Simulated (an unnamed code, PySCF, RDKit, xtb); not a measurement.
**Which structure has the formula NH3S?**

Task: start from the formula NH3S, draw up candidate structures, narrow them down in stages, and characterise the one that lies lowest at 600 K.

The funnel: GFN2-xTB relaxations, single points with a density functional, relaxations at PBE0-D3(BJ)/def2-SVP, harmonic vibrations, and a last energy at a higher level. All values are calculated.

4 further runs of the same task are left out: 4 set aside as unsound or not needed.

## (1) Possible bonding patterns

A program enumerates the bonding patterns with one Lewis structure each (two rings at most, one unusual centre or charged pair), with their diastereomers. O–O, O–halogen and N–halogen bonds and N–N–N chains are not drawn. That gives 2 candidates.

```
label      SMILES     spin
 c452  [NH3+][S-]  singlet
 c982          NS  singlet
```

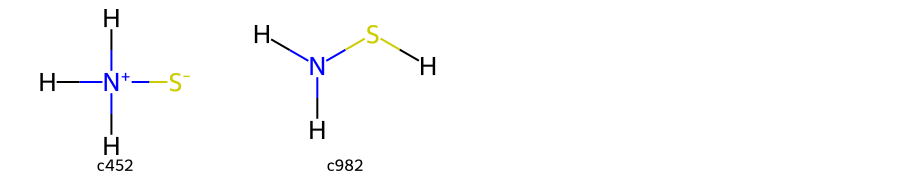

Structural formulas of the candidates.

Candidates are built by distance geometry, with a force field where one applies, in up to four conformers (letters a to d). 6 starts with atoms placed at random are added, to find patterns that the rules miss.

## (2) First filter: tight binding

All 8 starts are relaxed the same way. One of them, c900 (atoms placed at random), in full:

start.xyz reads:

```xyz
5
c900
N      1.312990    -0.035490     0.662330
S     -1.027090    -0.198230     0.115540
H     -0.405010    -0.301460    -1.426680
H      1.034090     1.160040     0.869370
H      0.719040     0.244820     1.498580
```

On the command line:

```sh
xtb start.xyz --gfn 2 --opt
```

Standard output (excerpt; [...] marks lines left out):

```text
* xtb version 6.7.1
[...]
          :  # basis functions                  17          :
[...]
          :  # electrons                        14          :
[...]
          :  Hamiltonian                  GFN2-xTB          :
[...]
          :  net charge                          0          :
          :  unpaired electrons                  0          :
[...]
   *** convergence criteria satisfied after 11 iterations ***
[...]
   *** GEOMETRY OPTIMIZATION CONVERGED AFTER 21 ITERATIONS ***
[...]
   *** convergence criteria satisfied after 3 iterations ***
[...]
         ::                     SUMMARY                     ::
         :::::::::::::::::::::::::::::::::::::::::::::::::::::
         :: total energy              -7.665360298824 Eh    ::
         :: gradient norm              0.000791658220 Eh/a0 ::
         :: HOMO-LUMO gap              4.207660653500 eV    ::
         ::.................................................::
         :: SCC energy                -7.716101118566 Eh    ::
         :: -> isotropic ES            0.010285624720 Eh    ::
         :: -> anisotropic ES         -0.000811632439 Eh    ::
         :: -> anisotropic XC          0.008128140348 Eh    ::
         :: -> dispersion             -0.001374973998 Eh    ::
         :: repulsion energy           0.050740819742 Eh    ::
         :: add. restraining           0.000000000000 Eh    ::
         :: total charge              -0.000000000000 e     ::
         :::::::::::::::::::::::::::::::::::::::::::::::::::::
[...]
         7        2.0000           -0.3746321             -10.1943 (HOMO)
         8                         -0.2200034              -5.9866 (LUMO)
[...]
     #   Z          covCN         q      C6AA      α(0)
     1   7          2.631    -0.278    27.190     7.744
     2  16          1.838    -0.206   149.814    20.601
     3   1          0.922     0.155     1.356     1.821
     4   1          0.862     0.164     1.307     1.791
     5   1          0.862     0.164     1.308     1.791
[...]
     #   Z sym  total        # sym  WBO       # sym  WBO       # sym  WBO
 ---------------------------------------------------------------------------
     1   7      3.118 --     2      1.182     5      0.960     4      0.960
     2  16      2.161 --     1      1.182     3      0.957
     3   1      0.976 --     2      0.957
     4   1      0.973 --     1      0.960
     5   1      0.973 --     1      0.960
 ---------------------------------------------------------------------------
[...]
molecular dipole:
                 x           y           z       tot (Debye)
 q only:        0.349       0.001       0.050
   full:        0.500       0.079       0.240       1.425
molecular quadrupole (traceless):
[...]
          | TOTAL ENERGY               -7.665360298824 Eh   |
          | GRADIENT NORM               0.000791658220 Eh/α |
          | HOMO-LUMO GAP               4.207660653500 eV   |
           -------------------------------------------------
[...]
```

## (3) The minima found

8 of the 8 relaxations converged; 3 ended on a minimum already found. 5 distinct structures remain:

```
label             start  SMILES after     spin  energy (kcal/mol)
c982a  drawn and random            NS  singlet                0.0
 c395            random            NS  singlet                3.4
c452a             drawn    [NH3+][S-]  singlet               26.7
 c738            random   [NH][SH2] ‡  singlet               37.6
 c416            random   [NH][SH2] ‡  singlet               40.7
```

‡ marks the bonded skeleton alone, with all bonds drawn single: no Lewis structure was assigned that passes a check against the bond lengths.

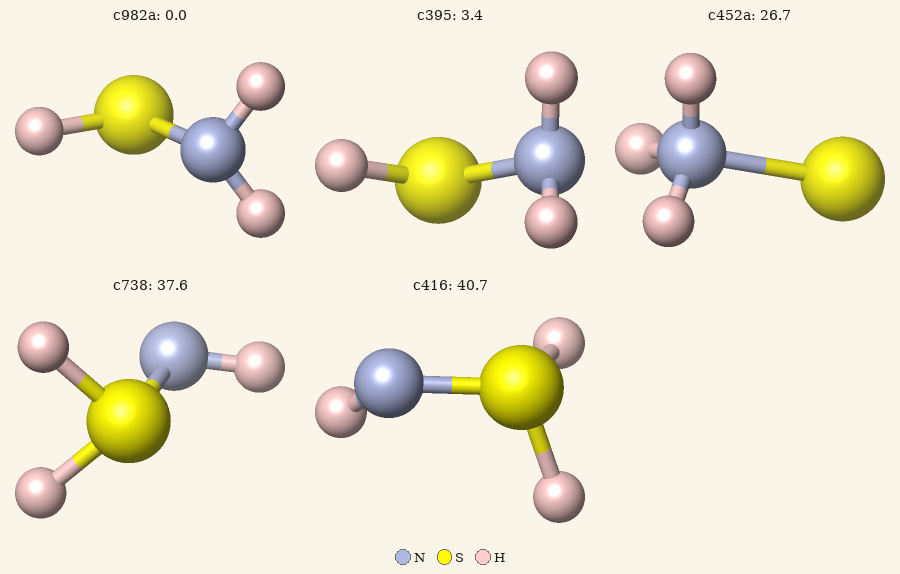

The 5 lowest minima that did not fall apart, with their GFN2-xTB energies in kcal/mol.

## (4) Single points on the low minima

A choice of the minima (the low ones first, few conformers of a pattern, up to a cap) and the lowest that fell apart get a single point at r2SCAN-D4/def2-SVP on the tight-binding geometry, and one at HF/STO-3G for comparison. The lowest singlets are also tried as triplets at the same geometry (label ending in t). The first, c982a:

input.yaml reads:

```yaml
crystal:
  periodic: [false, false, false]
  atoms:
    - {symbol: N, position_ang: [-1.541306, -0.317066, -0.800109]}
    - {symbol: S, position_ang: [-1.892434, 1.308423, -1.235890]}
    - {symbol: H, position_ang: [-2.231340, -0.649540, -0.133994]}
    - {symbol: H, position_ang: [-1.571277, -0.907229, -1.625358]}
    - {symbol: H, position_ang: [-0.728117, 1.811250, -0.806129]}
basis:
  gaussian:
    orbitals: def2-SVP
hamiltonian:
  xc: r2scan
  dispersion: d4
scf:
  lower_state_search: off
```

On the command line:

```sh
dft run input.yaml --threads 1 --pin off --max-ram 2610MiB --events-out events.jsonl --progress --plain --runs-dir runs
```

Standard output:

```text
Warning: RAYON_NUM_THREADS=1 ignored (pool sized by the plan → 1); use --threads N
Functional definition: r2SCAN
  name "r2SCAN"
  parameter k0 = 0.174
  parameter k1 = 0.065
  parameter a1 = 4.9479
  exchange = r2scan_x(k0 = k0, k1 = k1, a1 = a1)
  correlation = r2scan_c
these checks for a lower state are left out or cut short: stability, starts, cluster_reference, orbital_swaps, neighbouring_geometries, increment
551 factors; their error is unknown
mean field evaluation 1: about -12363.1363 eV, gradient 4.6e1 eV
mean field evaluation 2: about -12351.7102 eV, gradient 8.0e1 eV
mean field evaluation 4: about -12367.3447 eV, gradient 2.7e0 eV
mean field evaluation 8: about -12367.3334 eV, gradient 3.0e-2 eV
mean field -12367.33342051 eV, -454.4911203239 hartree, gradient 7.0e-6 eV, S^2 0.000000; 0 other end points of the search recorded, 0 dependent functions left out
reference -12367.33342694 eV, -454.4911205605 hartree; 13, 13 occupied and 34, 34 virtual orbitals, 551 factors
Total energy: -12367.34510752 eV, -454.4915498139 hartree
Checks for a lower state left out: stability, starts, cluster_reference, orbital_swaps, neighbouring_geometries, increment
```

It took 0.8 s on 1 thread of Arm Neoverse V2, shared host.

Relative energies in kcal/mol, each column from its lowest structure that stays in one piece:

```
 label       SMILES     spin  GFN2-xTB  HF/STO-3G  r2SCAN-D4/def2-SVP
 c982a           NS  singlet       0.0        0.0                 0.0
  c395           NS  singlet       3.4        3.3                 0.5
 c452a   [NH3+][S-]  singlet      26.7       44.9                18.2
  c738  [NH][SH2] ‡  singlet      37.6      116.0                52.8
c452at   [NH3+][S-]  triplet         –          –                76.9
c982at           NS  triplet         –          –               115.2
```

‡ marks the bonded skeleton alone, with all bonds drawn single: no Lewis structure was assigned that passes a check against the bond lengths.

## (5) Relaxing the best candidates

3 candidates are relaxed at PBE0-D3(BJ)/def2-SVP (chosen among the lowest in one piece). The first, c982a:

input.yaml reads:

```yaml
crystal:
  periodic: [false, false, false]
  atoms:
    - {symbol: "N", position_ang: [-1.541306, -0.317066, -0.800109]}
    - {symbol: S, position_ang: [-1.892434, 1.308423, -1.235890]}
    - {symbol: H, position_ang: [-2.231340, -0.649540, -0.133994]}
    - {symbol: H, position_ang: [-1.571277, -0.907229, -1.625358]}
    - {symbol: H, position_ang: [-0.728117, 1.811250, -0.806129]}
basis:
  gaussian: {orbitals: def2-SVP}
total_charge: 0
hamiltonian: {xc: pbe0, dispersion: d3bj}
scf: {lower_state_search: off}
relax: {f_tol: 0.003}
```

On the command line:

```sh
dft run input.yaml --threads 1 --pin off --max-ram 2610MiB --events-out events.jsonl --progress --plain --runs-dir runs
```

Standard output (excerpt; [...] marks lines left out):

```text
Warning: RAYON_NUM_THREADS=1 ignored (pool sized by the plan → 1); use --threads N
[...]
Functional definition: PBE0
  name "PBE0"
[...]
501 factors; integrals over basis functions are off by at most 2.6e-4 eV
[...]
mean field -12363.44051054 eV, -454.3480585213 hartree, gradient 6.2e-7 eV, S^2 0.000000; 0 other end points of the search recorded, 0 dependent functions left out
[...]
reference -12363.44052741 eV, -454.3480591414 hartree; 13, 13 occupied and 34, 34 virtual orbitals, 501 factors
relax step   1: F+E_penalty+E_count = -12363.49295909 eV  Δ(F+E_penalty+E_count) = +0.000e0 eV  max|allowed force component| = 3.186e-1 eV/Å  Δτ_max = 0.0000 Å  (13 SCF iters, accepted)
[...]
relax step   5: F+E_penalty+E_count = -12363.50175814 eV  Δ(F+E_penalty+E_count) = -2.194e-4 eV  max|allowed force component| = 3.084e-3 eV/Å  Δτ_max = 0.0064 Å  (17 SCF iters, accepted)
[...]
relax step   6: F+E_penalty+E_count = -12363.50175842 eV  Δ(F+E_penalty+E_count) = -2.790e-7 eV  max|allowed force component| = 9.002e-4 eV/Å  Δτ_max = 0.0001 Å  (8 SCF iters, accepted)
Total energy: -12363.50177513 eV, -454.3503099534 hartree
Atom 0 at    -1.556154    -0.322435    -0.805461 Å, force     0.000150     0.000900    -0.000017 eV/Å
Atom 1 at    -1.885339     1.304789    -1.231832 Å, force    -0.000006    -0.000376     0.000011 eV/Å
Atom 2 at    -2.235164    -0.661705    -0.129066 Å, force     0.000117    -0.000364    -0.000498 eV/Å
Atom 3 at    -1.571300    -0.920122    -1.627780 Å, force    -0.000358    -0.000161     0.000445 eV/Å
Atom 4 at    -0.716517     1.845311    -0.807341 Å, force     0.000097     0.000001     0.000058 eV/Å
Dipole moment:    -0.057096    -0.190849     0.007609 e Å
Checks for a lower state left out: stability, starts, cluster_reference, orbital_swaps, neighbouring_geometries, increment
```

Run time: 3.9 s. Hardware: 1 thread of Arm Neoverse V2, shared host.

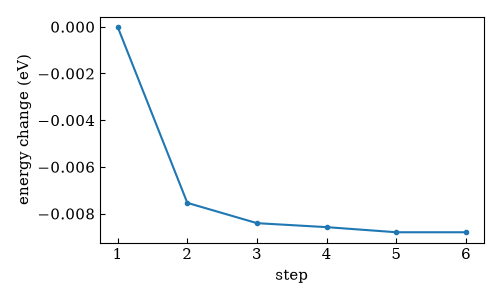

Energy along the run, all evaluated steps.

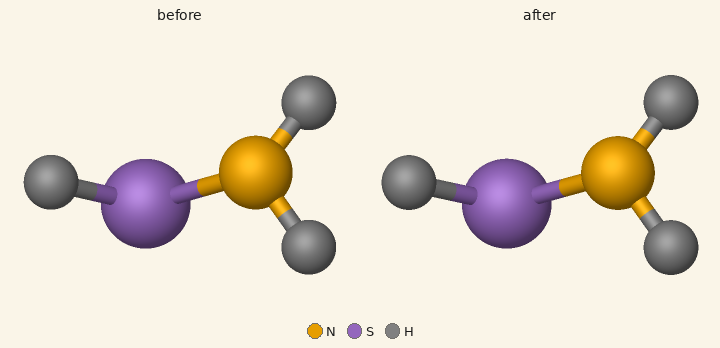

Before and after, at one scale.

After the run. Bond lengths: N1–S2 1.714 Å, N1–H3 1.017 Å, N1–H4 1.017 Å, S2–H5 1.356 Å. Angles: N1–S2–H5 97.8°, S2–N1–H3 110.7°, S2–N1–H4 110.7°, H3–N1–H4 109.4°.

## (6) The relaxed candidates

```
label     spin  r2SCAN-D4/def2-SVP (kcal/mol)  PBE0-D3(BJ)/def2-SVP, relaxed (kcal/mol)   time
c982a  singlet                            0.0                                       0.0  3.9 s
 c395  singlet                            0.5                                       0.4  4.5 s
c452a  singlet                           18.2                                      16.7  3.9 s
```

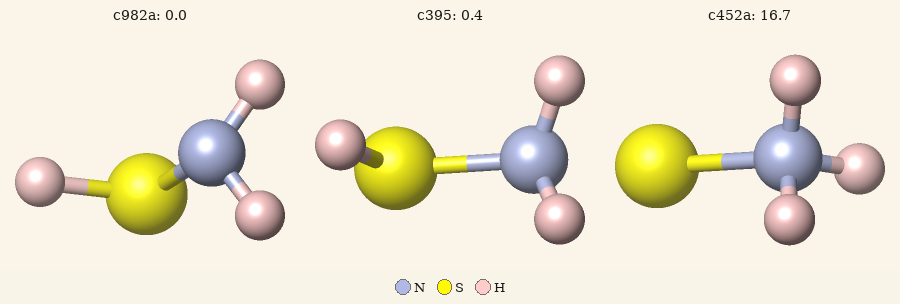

The relaxed structures, with energies at PBE0-D3(BJ)/def2-SVP in kcal/mol.

## (7) Harmonic analysis of the finalists

The lowest few in one piece go on as finalists. Harmonic vibrations at PBE0-D3(BJ)/def2-SVP test each finalist and give the zero-point energy and the thermal terms. The first, c982a:

input.yaml reads:

```yaml
crystal:
  periodic: [false, false, false]
  atoms:
    - symbol: "N"
      position_ang: [-1.556154, -0.322435, -0.805461]
    - symbol: S
      position_ang: [-1.885339, 1.304789, -1.231832]
    - symbol: H
      position_ang: [-2.235164, -0.661705, -0.129066]
    - symbol: H
      position_ang: [-1.571300, -0.920122, -1.627780]
    - symbol: H
      position_ang: [-0.716517, 1.845311, -0.807341]
basis:
  gaussian: {orbitals: def2-SVP}
hamiltonian: {xc: pbe0, dispersion: d3bj}
scf: {lower_state_search: "off"}
phonons: {}
```

On the command line:

```sh
dft run input.yaml --threads 1 --pin off --max-ram 2610MiB --events-out events.jsonl --progress --plain --runs-dir runs
```

Standard output (excerpt; [...] marks lines left out):

```text
Warning: RAYON_NUM_THREADS=1 ignored (pool sized by the plan → 1); use --threads N
[... 2 set-up lines as earlier in the session ...]
[...]
501 factors; integrals over basis functions are off by at most 2.8e-4 eV
[...]
mean field -12363.44943311 eV, -454.3483864198 hartree, gradient 6.0e-7 eV, S^2 0.000000; 0 other end points of the search recorded, 0 dependent functions left out
[...]
reference -12363.44944980 eV, -454.3483870330 hartree; 13, 13 occupied and 34, 34 virtual orbitals, 501 factors
[...]
501 factors; integrals over basis functions are off by at most 2.8e-4 eV
[...]
mean field -12363.44935951 eV, -454.3483837152 hartree, gradient 1.8e-6 eV, S^2 0.000000; 0 other end points of the search recorded, 0 dependent functions left out
[...]
reference -12363.44937623 eV, -454.3483843293 hartree; 13, 13 occupied and 34, 34 virtual orbitals, 501 factors
[...]
reference -12363.44943973 eV, -454.3483866631 hartree; 13, 13 occupied and 34, 34 virtual orbitals, 501 factors
Total energy: -12363.50177529 eV, -454.3503099593 hartree
Atom 0 at    -1.556154    -0.322435    -0.805461 Å, force     0.000157     0.000906    -0.000005 eV/Å
Atom 1 at    -1.885339     1.304789    -1.231832 Å, force    -0.000013    -0.000366     0.000005 eV/Å
Atom 2 at    -2.235164    -0.661705    -0.129066 Å, force     0.000114    -0.000370    -0.000495 eV/Å
Atom 3 at    -1.571300    -0.920122    -1.627780 Å, force    -0.000359    -0.000168     0.000436 eV/Å
Atom 4 at    -0.716517     1.845311    -0.807341 Å, force     0.000101    -0.000002     0.000059 eV/Å
Dipole moment:    -0.057096    -0.190849     0.007609 e Å
Vibrations: 447.10 611.65 875.32 1042.20 1118.48 1604.52 2651.33 3556.25 3657.18 cm⁻¹, zero-point energy 0.964847 eV
Checks for a lower state left out: stability, starts, cluster_reference, orbital_swaps, neighbouring_geometries, increment
```

It took 15 s on 1 thread of Arm Neoverse V2, shared host.

## (8) Zero-point energy and free-energy terms

At 600 K and 1 atm, ideal gas, rigid rotor and harmonic oscillator:

```
label      SMILES     spin  point group  lowest mode (cm⁻¹)  zero-point (kcal/mol)  G − E (kcal/mol)
c982a          NS  singlet           Cs                 447                   22.2             -12.0
 c395          NS  singlet           Cs                 565                   22.2             -11.9
c452a  [NH3+][S-]  singlet          C3v                 621                   24.8              -7.7
```

## (9) Energies at the top level

Each finalist gets a single point at CCSD(T)/def2-TZVPP.

c982a, CCSD(T)/def2-TZVPP:

input.yaml reads:

```yaml
basis:
  gaussian:
    orbitals: def2-TZVPP
crystal:
  periodic: [false, false, false]
  atoms:
    - {symbol: "N", position_ang: [-1.556154, -0.322435, -0.805461]}
    - {symbol: S, position_ang: [-1.885339, 1.304789, -1.231832]}
    - {symbol: H, position_ang: [-2.235164, -0.661705, -0.129066]}
    - {symbol: H, position_ang: [-1.571300, -0.920122, -1.627780]}
    - {symbol: H, position_ang: [-0.716517, 1.845311, -0.807341]}
correlation:
  method: ccsd_t
  frozen_orbitals: {S: 5, H: 0, "N": 1}
```

On the command line:

```sh
dft run input.yaml --threads 1 --pin off --max-ram 2610MiB --events-out events.jsonl --progress --plain --runs-dir runs
```

Standard output (excerpt; [...] marks lines left out):

```text
Warning: RAYON_NUM_THREADS=1 ignored (pool sized by the plan → 1); use --threads N
Functional definition: HF
  name "HF"
[...]
663 factors; integrals over basis functions are off by at most 1.1e-3 eV
[...]
mean field -12346.95437731 eV, -453.7422043000 hartree, gradient 9.9e-7 eV, S^2 0.000000; 0 other end points of the search recorded, 0 dependent functions left out
6 core orbitals not correlated: weight in the atoms' cores, before any rotation towards them, 1.000 or more for the frozen orbitals, at most 0.000 for the correlated occupied ones
reference -12346.95437731 eV, -453.7422043000 hartree; 7, 7 occupied and 102, 102 virtual orbitals, 663 factors
second order -10.84929731 eV of doubles, -0.00000000 eV of singles
cycle   1  -11.26232743 eV  change   -4.1e-1 eV  update   6.7e-2
[...]
cycle   9  -11.59357057 eV  change    5.3e-6 eV  update   1.5e-5
perturbative correction -0.46547934 eV, -0.0171060503 hartree
Total energy: -12359.01342722 eV, -454.1853662103 hartree
```

Wall time 6 s (1 thread of Arm Neoverse V2, shared host); peak memory 0.45 GiB.

## (10) c395 at CCSD(T)/def2-TZVPP

input.yaml reads:

```yaml
crystal:
  periodic: [false, false, false]
  atoms:
    - {symbol: N, position_ang: [-0.650622, -1.167812, 0.026788]}
    - {symbol: S, position_ang: [-1.037876, 0.238728, 0.883709]}
    - {symbol: H, position_ang: [-0.127299, -1.008412, -0.828754]}
    - {symbol: H, position_ang: [-0.226538, -1.899472, 0.588975]}
    - {symbol: H, position_ang: [0.185074, 0.714577, 1.268422]}
basis:
  gaussian:
    orbitals: def2-TZVPP
correlation:
  method: ccsd_t
  frozen_orbitals: {S: 5, H: 0, "N": 1}
```

On the command line:

```sh
dft run input.yaml --threads 1 --pin off --max-ram 2610MiB --events-out events.jsonl --progress --plain --runs-dir runs
```

Standard output (excerpt; [...] marks lines left out):

```text
Warning: RAYON_NUM_THREADS=1 ignored (pool sized by the plan → 1); use --threads N
[... 2 set-up lines as earlier in the session ...]
[...]
663 factors; integrals over basis functions are off by at most 9.8e-4 eV
[...]
mean field -12346.96441243 eV, -453.7425730838 hartree, gradient 1.3e-6 eV, S^2 0.000000; 0 other end points of the search recorded, 0 dependent functions left out
6 core orbitals not correlated: weight in the atoms' cores, before any rotation towards them, 1.000 or more for the frozen orbitals, at most 0.000 for the correlated occupied ones
reference -12346.96441243 eV, -453.7425730838 hartree; 7, 7 occupied and 102, 102 virtual orbitals, 663 factors
second order -10.82869161 eV of doubles, -0.00000000 eV of singles
cycle   1  -11.24515499 eV  change   -4.2e-1 eV  update   6.6e-2
[...]
cycle   9  -11.57296944 eV  change    4.9e-6 eV  update   1.1e-5
perturbative correction -0.46104583 eV, -0.0169431218 hartree
Total energy: -12358.99842771 eV, -454.1848149882 hartree
```

Wall time 6 s (1 thread of Arm Neoverse V2, shared host); peak memory 0.45 GiB.

## (11) The ranking

Energies in kcal/mol from c982a; G adds the thermal terms to the CCSD(T)/def2-TZVPP energy. The columns left of the relaxed level are at the tight-binding geometries.

```
label      SMILES     spin  GFN2-xTB  HF/STO-3G  r2SCAN-D4/def2-SVP  PBE0-D3(BJ)/def2-SVP  HF/def2-TZVPP  MP2/def2-TZVPP  CCSD(T)/def2-TZVPP     G  share at equilibrium     T1
c982a          NS  singlet       0.0        0.0                 0.0                   0.0            0.0             0.0                 0.0   0.0                58.7 %  0.010
 c395          NS  singlet       3.4        3.3                 0.5                   0.4           -0.2             0.2                 0.3   0.4                41.3 %  0.010
c452a  [NH3+][S-]  singlet      26.7       44.9                18.2                  16.7           13.4            16.3                15.6  19.9               < 0.1 %  0.010
```

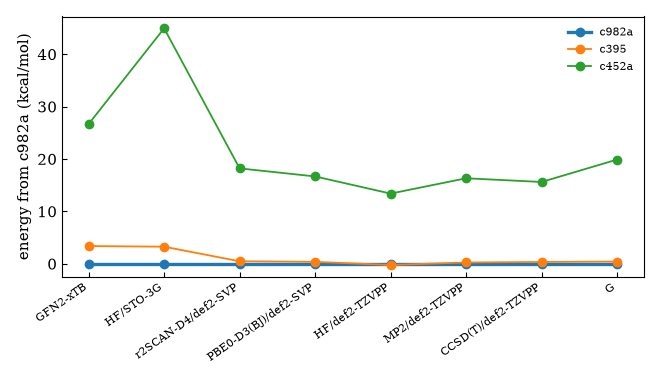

The finalists at each level, measured from c982a.

Lowest found: c982a, `NS`, a singlet of point group Cs. Bond lengths: N1–S2 1.714 Å, N1–H3 1.017 Å, N1–H4 1.017 Å, S2–H5 1.356 Å. Angles: N1–S2–H5 97.8°, S2–N1–H3 110.7°, S2–N1–H4 110.7°, H3–N1–H4 109.4°.

```xyz
5

N    -1.5562   -0.3224   -0.8055
S    -1.8853    1.3048   -1.2318
H    -2.2352   -0.6617   -0.1291
H    -1.5713   -0.9201   -1.6278
H    -0.7165    1.8453   -0.8073
```

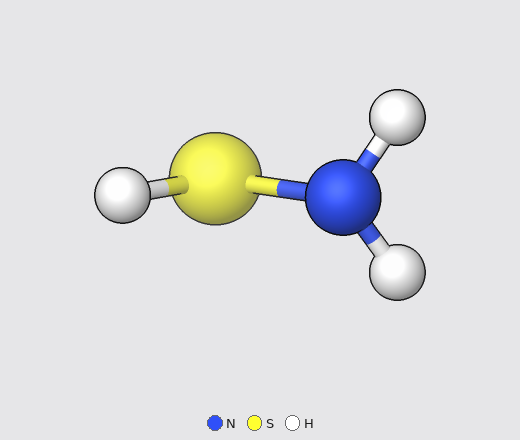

The lowest structure found, seen from a chosen angle (nitrogen blue, sulfur yellow, hydrogen white).

[end of part 1 of 2]
